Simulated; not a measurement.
# Simulated STM of Fe(110)-(2x2)-Cu surface alloy

Aim: Tersoff-Hamann images and vacuum spectra of Fe(110)-(2x2)-Cu surface alloy.

Calculated with an electronic-structure code; plane-wave DFT, PBE, built-in PAW, in the first sound run; inputs show where later runs differ.

### 1. Set-up

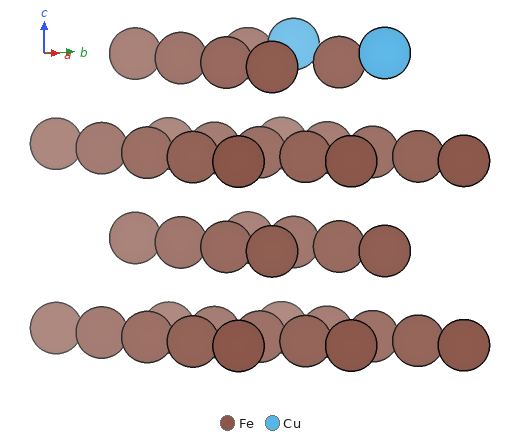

The cell as given, from the side, with the c axis up (iron brown, copper blue). 2×1×1 cells are drawn. Some periodic images of atoms are drawn too.

The cell holds 16 atoms: 15 Fe and 1 Cu. Its edges and angles: a = 4.971 Å, b = 4.971 Å, c = 23.388 Å, α = 90.0°, β = 90.0°, γ = 70.5°. Vacuum lies along c.

### 2. Relaxation

The structure is relaxed first, because levels and dipoles at a surface follow the positions of the outer atoms.

File input.yaml:

```yaml
crystal:
  lattice:
    - [4.9709858177, 0.0, 0.0]
    - [1.6569952726, 4.6866903745, 0.0]
    - [0.0, 0.0, 23.388189386]
  atoms:
    - { symbol: Fe, position: [0.0, 0.0, 0.3634312969], spin: 2.5 }
    - { symbol: Fe, position: [0.0, 0.5, 0.3634312969], spin: 2.5 }
    - { symbol: Fe, position: [0.5, 0.0, 0.3634312969], spin: 2.5 }
    - { symbol: Fe, position: [0.5, 0.5, 0.3634312969], spin: 2.5 }
    - { symbol: Fe, position: [0.25, 0.25, 0.4502014366], spin: 2.5 }
    - { symbol: Fe, position: [0.25, 0.75, 0.4502014366], spin: 2.5 }
    - { symbol: Fe, position: [0.75, 0.25, 0.4502014366], spin: 2.5 }
    - { symbol: Fe, position: [0.75, 0.75, 0.4502014366], spin: 2.5 }
    - { symbol: Fe, position: [0.0, 0.0, 0.5369715764], spin: 2.5 }
    - { symbol: Fe, position: [0.0, 0.5, 0.5369715764], spin: 2.5 }
    - { symbol: Fe, position: [0.5, 0.0, 0.5369715764], spin: 2.5 }
    - { symbol: Fe, position: [0.5, 0.5, 0.5369715764], spin: 2.5 }
    - { symbol: Fe, position: [0.25, 0.25, 0.6237417162], spin: 2.5 }
    - { symbol: Fe, position: [0.25, 0.75, 0.6237417162], spin: 2.5 }
    - { symbol: Fe, position: [0.75, 0.25, 0.6237417162], spin: 2.5 }
    - { symbol: Cu, position: [0.75, 0.75, 0.6365687031] }
magnetization:
  spin_polarized: true
kpoints:
  mp_grid: { grid: [6, 6, 1] }
hamiltonian:
  xc: pbe
scf:
  occupations: { method: fermi_dirac, width: 0.1 }
  convergence: { dr2_threshold: 1.0e-08 }
efield:
  axis: 3
  dipole_correction: true
  ramp_position: 0.97
  ramp_width: 0.06
relax:
  f_tol: 0.015
  max_steps: 90
  constraints: [{ sites: [0, 1, 2, 3, 4, 5, 6, 7] }]
output:
  write_potential: true
  write_density: true
  volumetric_format: npy
```

Command:

```sh
$ dft run input.yaml --threads 4 --pin off --max-ram 12288MiB --backend cpu --events-out ev --progress --plain --runs-dir out
```

Numbers of over 12 decimals in the logs are rounded to 6 here.

The program printed:

```text
Engine: dft, x86_64-unknown-linux-gnu
Pseudopotentials: kind: paw
Pseudopotential: Fe, paw, valence charge 16, recommended cutoff 420 eV (normal), Fe.paw
Pseudopotential: Cu, paw, valence charge 19, recommended cutoff 420 eV (normal), Cu.paw
Functional definition: PBE
  parameter kappa = 0.804
  parameter beta = 0.066725
  exchange = pbe_x(kappa = kappa, mu = beta*pi^2/3)
  correlation = pbe_c(beta = beta)
Crystal: 16 atoms, lattice volume = 544.886 Å³
Basis set: ecut = 420 eV, 10711 PW (Γ), exchange–correlation on 72×72×320 points (8 copies of the dense FFT grid, shifted against one another)
Bands: 178, of which v1, the nominal top of the filled ones, is band 130 counted from 1 (129 counted from 0)
Symmetry: 4 space group operations
k-points: 13 of 36
Non-local potential: Fe, projectors of the file, l = 0: 3, l = 1: 2, l = 2: 3, l = 3: 1
Non-local potential: Cu, projectors of the file, l = 0: 3, l = 1: 2, l = 2: 3, l = 3: 1
PAW form: soft (Blöchl's): semilocal exchange-correlation on the pseudo side does not see the compensation charge
PAW one-centre angular grid: Fe, 590 points (default); XC on 64 Gauss nodes
PAW one-centre angular grid: Cu, 590 points (default); XC on 64 Gauss nodes
Initial density: superposition of atomic densities (neutral atoms: chi_scale 0, normalization atom)
Starting moments: Σ|m| = 37.5 μB on 15 of 16 sites
Initial wavefunctions: pseudopotential atomic-orbital guess
Functional: x = pbe(κ = 0.804, μ = 0.219515), c = pbe(β = 0.066725)
SCF iter   1: F=—  HF=-73824.183122 eV  |F-HF|=—  |Δ(HF+E_count)|=         —  Δρ=1.47e-1 (↑1.47e-1 ↓1.37e-1)  dr2=6.33e2  dr2_m=2.06e0  M=35.607 μB ∫|m|=36.954 μB  β_m=1.00  ethr=3.10e-3  p=0.000 e·Å  D=4.88e-7 V/Å  ΔV_dip=-0.00 eV  dr2_dipole=8.15e1  V_vac-E_F(+/−)=6.54/6.54 eV  ⟨swp⟩=9.7  Hψ=23254  notcnv=0  defer=142
Mixer restart at iter 1: flushing history
efield: sawtooth ramp at fractional position 0.9700 (set: `efield.ramp_position`, or a place that a band, a saddle search or an elastic batch's reference lends), width 0.0600; the density the first Hamiltonian is built on has a dipole p = 0.000 e·Å; the dipole correction subtracts the counter field D = 4.88e-7 V/Å, which shifts the + side's vacuum level by -0.00 eV against the − side's; the planar-averaged density in the ramp window peaks in size at 1.9e-5 e/Å³
preconditioner: auto → LDOS  [metal: Δε(μ)=0.006 eV  Ē_g=6.271 eV  σ=0.100 eV  W_gap=0.02  n_scr=116 (ndim 8)  ℏωp=18.2 eV  f_vac=0.581  D(μ)=18.59/eV (n_scr^D=126)]
spin=Collinear: LDOS preconditioning applied to the charge; magnetization (m = ρ↑ − ρ↓) channel mixes plain (no charge-response kernel on spin).
SCF iter   2: F=—  HF=-73815.768950 eV  |F-HF|=—  |Δ(HF+E_count)|=    8.41e0  Δρ=6.06e-2 (↑3.96e-2 ↓6.06e-2)  dr2=8.98e1  dr2_m=1.52e0  M=36.992 μB ∫|m|=38.331 μB  β_m=0.33  ethr=3.10e-3  p=-0.006 e·Å  D=-2.09e-3 V/Å  ΔV_dip=0.05 eV  dr2_dipole=1.34e1  V_vac-E_F(+/−)=6.19/6.14 eV  ⟨swp⟩=2.9  Hψ=9702  notcnv=0  defer=402
density mixer auto → msr1: a metal under ldos (density of states about μ 3.08 of a free-electron gas's, 116 screened modes)
SCF iter   3: F=—  HF=-73820.806165 eV  |F-HF|=—  |Δ(HF+E_count)|=    5.04e0  Δρ=5.01e-2 (↑1.80e-2 ↓5.01e-2)  dr2=3.71e1  dr2_m=1.57e0  M=37.137 μB ∫|m|=38.835 μB  β_m=0.42  ethr=3.10e-3  p=0.007 e·Å  D=2.26e-3 V/Å  ΔV_dip=-0.05 eV  dr2_dipole=5.43e0  V_vac-E_F(+/−)=5.48/5.53 eV  ⟨swp⟩=3.2  Hψ=7582  notcnv=0  defer=425
SCF iter   4: F=—  HF=-73824.408722 eV  |F-HF|=—  |Δ(HF+E_count)|=    3.60e0  Δρ=2.08e-2 (↑1.45e-2 ↓2.08e-2)  dr2=9.05e0  dr2_m=2.31e-1  M=37.644 μB ∫|m|=39.718 μB  β_m=0.47  ethr=3.10e-3  p=0.011 e·Å  D=3.73e-3 V/Å  ΔV_dip=-0.09 eV  dr2_dipole=1.37e0  V_vac-E_F(+/−)=4.75/4.84 eV  ⟨swp⟩=2.1  Hψ=5644  notcnv=0  defer=435
SCF iter   5: F=—  HF=-73825.144619 eV  |F-HF|=—  |Δ(HF+E_count)|=   7.36e-1  Δρ=1.52e-2 (↑1.52e-2 ↓8.12e-3)  dr2=3.48e0  dr2_m=1.79e-1  M=37.860 μB ∫|m|=39.991 μB  β_m=0.57  ethr=3.10e-3  p=0.010 e·Å  D=3.42e-3 V/Å  ΔV_dip=-0.08 eV  dr2_dipole=4.86e-1  V_vac-E_F(+/−)=4.58/4.66 eV  ⟨swp⟩=2.1  Hψ=5733  notcnv=0  defer=454
SCF iter   6: F=—  HF=-73825.269017 eV  |F-HF|=—  |Δ(HF+E_count)|=   1.24e-1  Δρ=1.01e-2 (↑1.01e-2 ↓5.00e-3)  dr2=1.60e0  dr2_m=6.79e-2  M=38.142 μB ∫|m|=40.090 μB  β_m=0.61  ethr=1.35e-3  p=0.004 e·Å  D=1.40e-3 V/Å  ΔV_dip=-0.03 eV  dr2_dipole=2.16e-1  V_vac-E_F(+/−)=4.72/4.75 eV  ⟨swp⟩=2.1  Hψ=6246  notcnv=0  defer=457
SCF iter   7: F=—  HF=-73825.334824 eV  |F-HF|=—  |Δ(HF+E_count)|=         —  Δρ=5.60e-3 (↑5.60e-3 ↓2.44e-3)  dr2=4.22e-1  dr2_m=1.99e-2  M=38.462 μB ∫|m|=40.330 μB  β_m=0.61  ethr=6.19e-4  p=-0.002 e·Å  D=-7.60e-4 V/Å  ΔV_dip=0.02 eV  dr2_dipole=4.60e-2  V_vac-E_F(+/−)=4.75/4.73 eV  ⟨swp⟩=2.5  Hψ=6180  notcnv=0  defer=453
SCF iter   8: F=—  HF=-73825.326918 eV  |F-HF|=—  |Δ(HF+E_count)|=   7.91e-3  Δρ=3.49e-3 (↑3.49e-3 ↓2.04e-3)  dr2=2.27e-1  dr2_m=3.82e-3  M=38.476 μB ∫|m|=40.319 μB  β_m=0.77  ethr=1.63e-4  p=-0.003 e·Å  D=-9.22e-4 V/Å  ΔV_dip=0.02 eV  dr2_dipole=3.53e-2  V_vac-E_F(+/−)=4.73/4.71 eV  ⟨swp⟩=1.8  Hψ=5588  notcnv=0  defer=452
SCF iter   9: F=—  HF=-73825.324201 eV  |F-HF|=—  |Δ(HF+E_count)|=   2.72e-3  Δρ=2.92e-3 (↑2.92e-3 ↓1.73e-3)  dr2=1.42e-1  dr2_m=2.71e-3  M=38.483 μB ∫|m|=40.316 μB  β_m=0.80  ethr=8.77e-5  p=-0.001 e·Å  D=-3.36e-4 V/Å  ΔV_dip=0.01 eV  dr2_dipole=1.53e-2  V_vac-E_F(+/−)=4.73/4.72 eV  ⟨swp⟩=1.6  Hψ=4981  notcnv=0  defer=451
SCF iter  10: F=—  HF=-73825.318758 eV  |F-HF|=—  |Δ(HF+E_count)|=   5.44e-3  Δρ=1.79e-3 (↑1.79e-3 ↓1.18e-3)  dr2=7.71e-2  dr2_m=8.46e-4  M=38.479 μB ∫|m|=40.298 μB  β_m=0.83  ethr=5.47e-5  p=-0.002 e·Å  D=-5.17e-4 V/Å  ΔV_dip=0.01 eV  dr2_dipole=1.57e-2  V_vac-E_F(+/−)=4.74/4.72 eV  ⟨swp⟩=1.7  Hψ=4880  notcnv=0  defer=451
SCF iter  11: F=—  HF=-73825.313851 eV  |F-HF|=—  |Δ(HF+E_count)|=   4.91e-3  Δρ=8.94e-4 (↑4.01e-4 ↓8.94e-4)  dr2=9.24e-3  dr2_m=5.22e-4  M=38.491 μB ∫|m|=40.292 μB  β_m=0.80  ethr=2.98e-5  p=0.001 e·Å  D=2.97e-4 V/Å  ΔV_dip=-0.01 eV  dr2_dipole=9.69e-4  V_vac-E_F(+/−)=4.74/4.75 eV  ⟨swp⟩=1.9  Hψ=5243  notcnv=0  defer=452
SCF iter  12: F=—  HF=-73825.313225 eV  |F-HF|=—  |Δ(HF+E_count)|=   6.26e-4  Δρ=2.32e-4 (↑2.32e-4 ↓1.89e-4)  dr2=1.32e-3  dr2_m=9.61e-5  M=38.471 μB ∫|m|=40.277 μB  β_m=0.67  ethr=3.57e-6  p=0.001 e·Å  D=2.50e-4 V/Å  ΔV_dip=-0.01 eV  dr2_dipole=2.80e-4  V_vac-E_F(+/−)=4.75/4.75 eV  ⟨swp⟩=2.0  Hψ=6003  notcnv=0  defer=452
[...]
SCF iter   4: F=—  HF=-73825.544860 eV  |F-HF|=—  |Δ(HF+E_count)|=   3.60e-8  Δρ=1.38e-5 (↑1.00e-5 ↓1.38e-5)  dr2=1.41e-6  dr2_m=2.69e-7  M=38.227 μB ∫|m|=39.995 μB  β_m=0.56  ethr=2.30e-9  p=0.017 e·Å  D=5.59e-3 V/Å  ΔV_dip=-0.13 eV  dr2_dipole=7.46e-8  V_vac-E_F(+/−)=4.63/4.76 eV  ⟨swp⟩=2.0  Hψ=8148  notcnv=0  defer=458
SCF iter   5: F=—  HF=-73825.544861 eV  |F-HF|=—  |Δ(HF+E_count)|=   7.07e-7  Δρ=5.58e-6 (↑5.02e-6 ↓5.58e-6)  dr2=4.25e-7  dr2_m=1.25e-8  M=38.227 μB ∫|m|=39.995 μB  β_m=0.51  ethr=5.45e-10  p=0.017 e·Å  D=5.60e-3 V/Å  ΔV_dip=-0.13 eV  dr2_dipole=2.83e-9  V_vac-E_F(+/−)=4.63/4.76 eV  ⟨swp⟩=3.0  Hψ=8504  notcnv=0  defer=458
SCF iter   6: F=—  HF=-73825.544861 eV  |F-HF|=—  |Δ(HF+E_count)|=   1.42e-7  Δρ=2.69e-6 (↑2.69e-6 ↓1.73e-6)  dr2=9.82e-8  dr2_m=1.04e-8  M=38.227 μB ∫|m|=39.995 μB  β_m=0.49  ethr=1.64e-10  p=0.017 e·Å  D=5.61e-3 V/Å  ΔV_dip=-0.13 eV  dr2_dipole=3.21e-8  V_vac-E_F(+/−)=4.63/4.76 eV  ⟨swp⟩=2.5  Hψ=6478  notcnv=0  defer=458
SCF iter   7: F=—  HF=-73825.544861 eV  |F-HF|=—  |Δ(HF+E_count)|=   8.85e-8  Δρ=7.90e-7 (↑7.90e-7 ↓7.03e-7)  dr2=7.69e-9  dr2_m=1.96e-9  M=38.227 μB ∫|m|=39.995 μB  β_m=0.59  ethr=3.79e-11  p=0.017 e·Å  D=5.61e-3 V/Å  ΔV_dip=-0.13 eV  dr2_dipole=2.49e-9  V_vac-E_F(+/−)=4.63/4.76 eV  ⟨swp⟩=2.0  Hψ=6271  notcnv=0  defer=457
SCF iter   8: F=—  HF=-73825.544861 eV  |F-HF|=—  |Δ(HF+E_count)|=   4.43e-8  Δρ=9.75e-7 (↑4.95e-7 ↓9.75e-7)  dr2=1.03e-8  dr2_m=6.89e-10  M=38.227 μB ∫|m|=39.995 μB  β_m=0.57  ethr=2.97e-12  p=0.017 e·Å  D=5.61e-3 V/Å  ΔV_dip=-0.13 eV  dr2_dipole=9.32e-10  V_vac-E_F(+/−)=4.63/4.76 eV  ⟨swp⟩=2.7  Hψ=8396  notcnv=0  defer=457
SCF iter   9: F=-73825.544861 eV  HF=-73825.544861 eV  |F-HF|=8.88e-10  |Δ(HF+E_count)|=  6.11e-10  Δρ=4.16e-7 (↑1.93e-7 ↓4.16e-7)  dr2=2.31e-9  dr2_m=1.64e-10  M=38.227 μB ∫|m|=39.995 μB  ethr=2.97e-12  p=0.017 e·Å  D=5.62e-3 V/Å  ΔV_dip=-0.13 eV  dr2_dipole=3.90e-10  V_vac-E_F(+/−)=4.63/4.76 eV  ⟨swp⟩=6.8  Hψ=25450  notcnv=0
SCF 6 converged in 9 iterations: F = -73825.544861 eV  dr2 = 2.31e-9
  greatest PAW one-centre occupation: 1.003 electrons in one spin orbital (limit 2), on the Fe atom at site 13 (counted from 0), in its partial waves of l = 1
relax step   6: F+E_penalty+E_count = -73825.54486096 eV  Δ(F+E_penalty+E_count) = -4.046e-5 eV  max|allowed force component| = 3.813e-3 eV/Å  Δτ_max = 0.0027 Å  (9 SCF iters, accepted)
NSCF: frozen V_eff on 13 k-points
the band table was solved once a step of the walk had ended and its energy, with any forces and stress, was formed, with the checks that follow a solve (22339 applications of the Hamiltonian). They found nothing against the state; the energy, forces and stress were not computed again (output.eigenvalues in the input reference)
WARN: The output density's exchange-correlation potential varies sharply where the density is thin. Do not read a vacuum level from v_tot or v_xc, or from such a field of the output density. On a cell that repeats whose density bears no net charge and no dipole along the vacuum's axis use v_es (v_loc + v_h of the components); under efield.dipole_correction with no amplitude use v_es + v_field, which holds any externa [...]
SCF converged after 9 iterations
Magnetization: 38.2271 μB (148.6136 up, 110.3864 down)
Absolute magnetization: 39.9993 μB (∫|ρ↑−ρ↓|, with the PAW one-centre terms)
Spin contamination: 0.7508 ħ² per cell (⟨S²⟩ above its minimum at these occupations)
Per-site moments (μB) at R_I (Å): [(2.664777, 1.025266), (2.660456, 1.025266), (2.660456, 1.025266), (2.664777, 1.025266), (2.405382, 1.014122), (2.425833, 1.020294), (2.425833, 1.020294), (2.432448, 1.024818), (2.348179, 0.998885), (2.452996, 1.002123), (2.452996, 1.002123), (2.348179, 0.998885), (2.624960, 1.002123), (2.735463, 0.998885), (2.735463, 0.998885), (0.158996, 1.017000)]
Free energy (F): -73825.544861 eV
Harris-Foulkes:  -73825.544861 eV  (|F-HF|=8.88e-10)
Internal energy: -73825.010969 eV  (E = F + TS)
E sigma→0 (E₀):  -73825.277915 eV
Entropy (-TS):   -0.533892 eV (-33.368 meV/atom)
Fermi energy:    3.190807 eV
Dipole field:    D = 0.005632 V/Å  (p = 0.016958 e·Å, saw-weighted, corrected)
Work function:   Φ+ = 4.6263 eV   Φ− = 4.7580 eV
Levels:          The Fermi level and band energies are counted from a zero that moves with the ramp; work functions are not
--- Per-component energies (eV) ---
  E_band       = -7456.874797
  E_kinetic    = 5530.223597
  E_local      = -483018.632431  (includes V_loc(G=0)·N_el)
  E_nonlocal   = 3704.162365
  E_hartree    = 236833.216788
  E_xc         = -1840.000025
  E_vxc        = -2368.103855  (∫ρ·V_xc dr)
  E_paw        = -22179.894006  (= ΣΔE_a)
  E_vpaw       = -4971.166013  (= ΣTr[D̂ρ^β])
  E_aug_tail   = 0.012167  (compensation charges beyond the density's cutoff)
  E_efield     = 0.000048  (sawtooth field / dipole correction)
  E_vefield    = 0.202677  (∫n·V_field dr)
  E_ewald      = 187145.900528
  E_smearing   = -0.533892  (= −TS)
  E_closure    = 0.000000  (closes the sum)
  Σ components = -73825.544861   (vs F -73825.544861, Δ=0.00e0)
--- Forces (eV/Å), atoms counted from 1 ---
  atom   1  Fe    -0.00887009    -0.00627210     0.23469095
  atom   2  Fe     0.00313003    -0.00442653     0.27716887
  atom   3  Fe    -0.00313003     0.00442653     0.27716887
  atom   4  Fe     0.00887009     0.00627210     0.23469095
  atom   5  Fe    -0.00000000    -0.00000000    -0.36941258
  atom   6  Fe     0.00000000    -0.00000000    -0.23378130
  atom   7  Fe     0.00000000    -0.00000000    -0.23378130
  atom   8  Fe    -0.00000000    -0.00000000    -0.18509623
  atom   9  Fe     0.00177090     0.00125221     0.00032748
  atom  10  Fe     0.00089495    -0.00126566    -0.00031055
  atom  11  Fe    -0.00089495     0.00126566    -0.00031055
  atom  12  Fe    -0.00177090    -0.00125221     0.00032748
  atom  13  Fe    -0.00000000    -0.00000000    -0.00381264
  atom  14  Fe     0.00000000     0.00000000     0.00038735
  atom  15  Fe     0.00000000    -0.00000000     0.00038735
  atom  16  Cu     0.00000000     0.00000000     0.00132597
  max |Σ_I F_I| component: 2.99e-5 eV/Å
--- Band table (eV; the first three rows and the last of 26) ---
  k-point 0 ↑: bands = [... 126 lower, 2.0342, 2.0746, 2.0750, 2.0862, 2.1788, 2.2556, 2.2802, 2.2981, ... 44 higher]
  k-point 1 ↑: bands = [... 126 lower, 2.0358, 2.0538, 2.0653, 2.0965, 2.1357, 2.1549, 2.1664, 2.1758, ... 44 higher]
  k-point 2 ↑: bands = [... 126 lower, 1.9639, 1.9795, 2.0020, 2.0306, 2.0548, 2.0933, 2.1058, 2.1476, ... 44 higher]
  k-point 12 ↓: bands = [... 126 lower, 4.1379, 4.2056, 4.2341, 4.3466, 4.3476, 4.4526, 4.4773, 4.5631, ... 44 higher]
--- Relaxed structure (6 steps of the walk, 6 accepted, 0 SCFs on fresh bases) ---
  F+E_penalty+E_count = -73825.54486096 eV   max|allowed force component| = 3.813e-3 eV/Å
  atoms:
    - { symbol: Fe, position: [0.0, 0.0, 0.363431] }
    - { symbol: Fe, position: [0.0, 0.500000, 0.363431] }
    - { symbol: Fe, position: [0.5, 0, 0.363431] }
    - { symbol: Fe, position: [0.5, 0.500000, 0.363431] }
    - { symbol: Fe, position: [0.25, 0.250000, 0.4502014366] }
    - { symbol: Fe, position: [0.250000, 0.750000, 0.4502014366] }
    - { symbol: Fe, position: [0.750000, 0.250000, 0.4502014366] }
    - { symbol: Fe, position: [0.75, 0.750000, 0.4502014366] }
    - { symbol: Fe, position: [-0.0012631, -0.0012631, 0.536339] }
    - { symbol: Fe, position: [0.00389034, 0.496110, 0.536231] }
    - { symbol: Fe, position: [0.496110, 0.00389034, 0.536231] }
    - { symbol: Fe, position: [0.501263, 0.501263, 0.536339] }
    - { symbol: Fe, position: [0.25, 0.250000, 0.620737] }
    - { symbol: Fe, position: [0.250000, 0.750000, 0.619736] }
    - { symbol: Fe, position: [0.750000, 0.250000, 0.619736] }
    - { symbol: Cu, position: [0.75, 0.750000, 0.621258] }
```

Run time: 7.5 min. Hardware: 4 threads of Intel Xeon Platinum 8375C at 2.90GHz (Ice Lake), shared host; peak memory 3.1 GiB.

The steps of the relaxation:

| step | energy less that of the first step (eV) | largest force component (eV/Å) |
| --- | --- | --- |
| 1 | 0.0000 | 0.9047 |
| 2 | -0.1784 | 0.5262 |
| 3 | -0.2224 | 0.2439 |
| 4 | -0.2236 | 0.1131 |
| 5 | -0.2316 | 0.0178 |
| 6 | -0.2317 | 0.0038 |

Forces are held to the 4 operations that the run works with; a distortion that breaks them can't arise in this run.

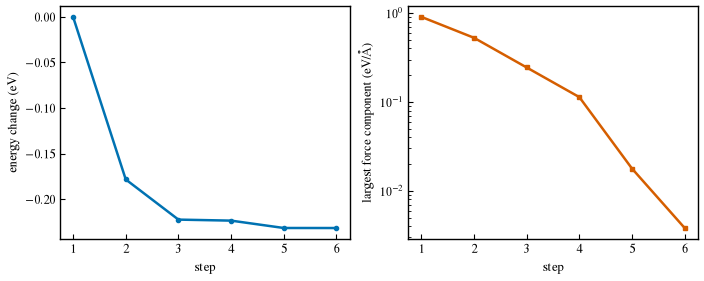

Energy and largest force along the relaxation.

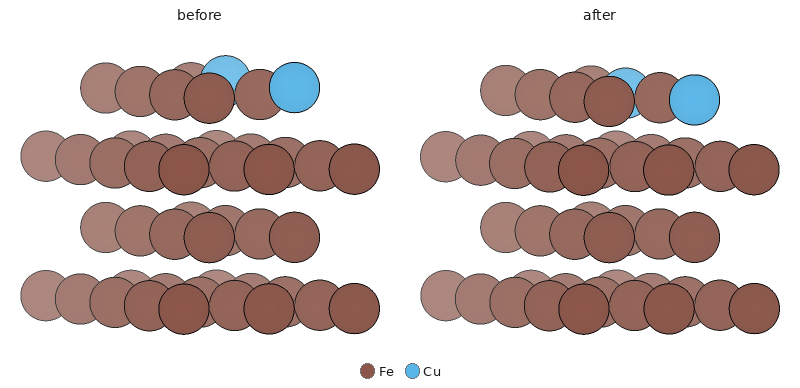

The structure before and after the relaxation, drawn at the same scale.

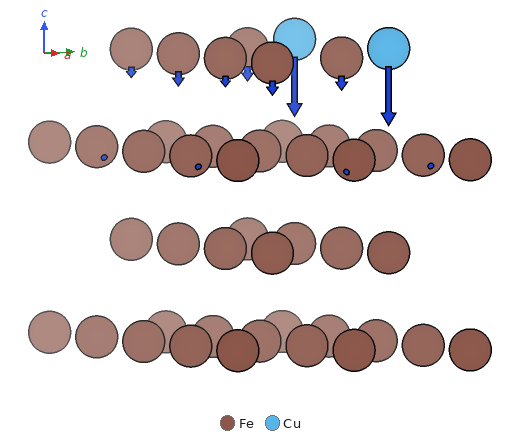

Displacements in the relaxation, exaggerated; the longest in the cell stands for 0.36 Å. 2×1×1 cells are drawn. Some periodic images of atoms are drawn too.

The atoms that moved most (Å):

| atom | dx | dy | dz | length |
| --- | --- | --- | --- | --- |
| Cu16 | 0.000 | 0.000 | -0.358 | 0.358 |
| Fe14 | 0.000 | 0.000 | -0.094 | 0.094 |
| Fe15 | 0.000 | 0.000 | -0.094 | 0.094 |
| Fe13 | 0.000 | 0.000 | -0.070 | 0.070 |
| Fe10 | 0.013 | -0.018 | -0.017 | 0.028 |
| Fe11 | -0.013 | 0.018 | -0.017 | 0.028 |
| Fe9 | -0.008 | -0.006 | -0.015 | 0.018 |
| Fe12 | 0.008 | 0.006 | -0.015 | 0.018 |

Numbers from this step:

```
energy at zero smearing        : -73825.2779 eV
total moment                   : 38.23 μB
work function, upper face      : 4.626 eV
work function, lower face      : 4.758 eV
dipole along the normal        : 0.01696 e·Å
step between the vacuum levels : -0.1317 eV
```

Site moment by atom:

| atom | site moment (μB) |
| --- | --- |
| Fe1 | 2.66 |
| Fe2 | 2.66 |
| Fe3 | 2.66 |
| Fe4 | 2.66 |
| Fe5 | 2.41 |
| Fe6 | 2.43 |
| Fe7 | 2.43 |
| Fe8 | 2.43 |
| Fe9 | 2.35 |
| Fe10 | 2.45 |
| Fe11 | 2.45 |
| Fe12 | 2.35 |
| Fe13 | 2.62 |
| Fe14 | 2.74 |
| Fe15 | 2.74 |
| Cu16 | 0.16 |

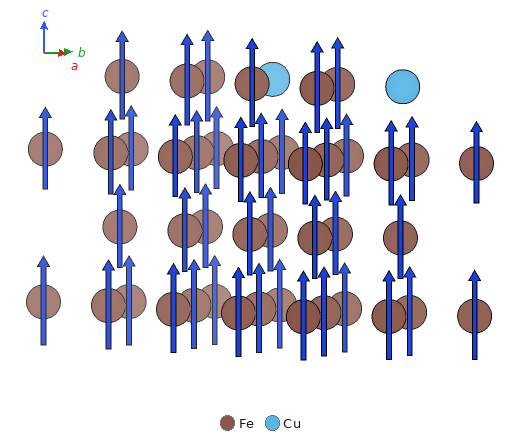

Site moment as arrows, the longest 2.74 μB. Up and down stand for the sign. Arrows give size and sign along the axis of quantisation, drawn up and down the page. 2×1×1 cells are drawn. Some periodic images of atoms are drawn too.

The relaxation took 6 steps and lowered the energy by 0.23 eV; the largest force on the free atoms ends at 0.0038 eV/Å.

The work function of the upper face is 4.63 eV.

(Continued in part 2 of 3.)

[Logs are printed without paths, hosts, clocks, repeated set-up lines and the standing remarks that a program may print on its own settings, such as how far it seeks lower states.]

[Hosts, paths, dates, database ids (printed as entryN), source tags and the programs' standing remarks are cut or masked in the printed files.]
